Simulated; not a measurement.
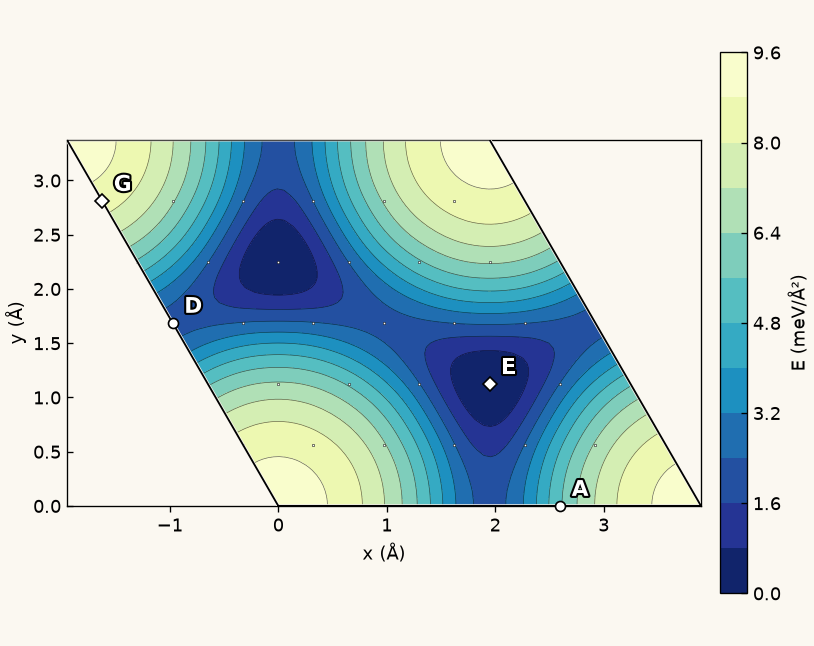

A bilayer of two PdSO sheets of the 1H type, the upper one turned upside down (mirrored in its plane) (6 atoms in the cell). 
- The upper layer of a bilayer is slid over the lower one; relaxed at each slide: the heights of all atoms; the origin of the map has O5 above O2.
- Places are given modulo a cell vector. The map is drawn in real space over the plane of the slide.
- Grid: 6 × 6 points; 7 points were computed and 29 follow by symmetry.
- All energies are given in meV/Å² relative to the lowest grid point.
- The calculation used an electronic-structure code, DFT PBE+D3(BJ), scalar-relativistic, plane waves, PAW. Settings: cutoff 420 eV, k-mesh 9×9×1, gaussian smearing 0.1 eV, no spin polarisation.

The picture shows filled contours, dots at the grid points, the outline of one cell of the plane, lettered points. Between grid points the surface is interpolated.

Is G the lowest point of the computed grid?

No. G lies 8.4 meV/Å² above the lowest grid point, which is at (2/6, 4/6) of the cell vectors.

Rank the lettered points by energy, lowest first.

E (0.0 meV/Å²), D (2.1 meV/Å²), A (5.5 meV/Å²), G (8.4 meV/Å²).

What kind of point is each of A, D, E: minimum, saddle, maximum or slope?

A: on a slope; D: saddle point; E: minimum. (In these two coordinates alone; a stationary point may lie a little off the grid point.)

Cost: the run behind this (6 atoms in its input) took 4 min of wall time on one thread of AMD EPYC 9R45 (Zen 5). Command: `dft run input.yaml --threads 1 --pin off --max-ram 3072MiB --backend cpu --events-out ev --progress --plain --runs-dir out`. The host was shared, so the time is rough. The program was a development build.
